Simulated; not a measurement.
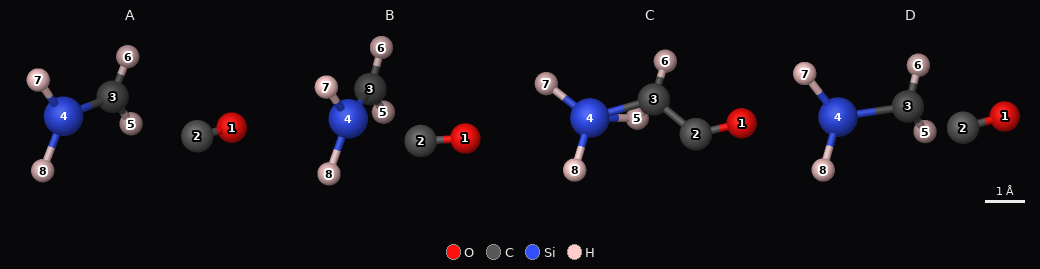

4 geometries from one relaxation of C2H4OSi, in shuffled order. A ball-and-stick model, seen at a tilt.

It is one of the separated reactants of a reaction.

Computed with RKS PBE-D4/def2-SVP. Settings: force threshold 0.03 eV/Å; at most 250 steps.

Q: Order the frames from highest to lowest energy.

A: C, D, A, B. They are steps 0, 7, 18, 31, at +488.6 kJ/mol, +87.5 kJ/mol, +9.01 kJ/mol relative to the last. Over 29 accepted moves (31 points after the start) the energy falls by 488.6 kJ/mol. The largest force component goes from 12 to 0.017 eV/Å. The line search rejected the trial steps at points 17, 23 of the run. The forces were under the threshold at step 18, but the run went on from there. The largest move after the best rigid fit is that of H7, 1.95 Å. Largest moves by element: H 1.95 Å, C 1.38 Å, O 1.19 Å, Si 0.49 Å. Some distances before and after: C2–C3 1.450 → 3.246 Å, Si4–H5 1.420 → 2.495 Å, C2–Si4 2.767 → 2.288 Å, C3–H5 0.901 → 1.102 Å. Bonds break: C2–C3 (1.45 → 3.25 Å), Si4–H5 (1.42 → 2.50 Å). Among the angles between lasting bonds that change: Si4–C3–H5 55.8° → 121.3°, H5–C3–H6 112.3° → 115.6°, C3–Si4–H7 123.0° → 120.7°.

The run behind this (8 atoms in its input) needed 45 s (wall time) on 2 threads of Arm Neoverse V1. The command was `dft run in.yaml --threads 2 --pin off --events-out ev --progress --plain --max-ram 4352MiB`. The host was shared, so the time is rough. The program was a development build.
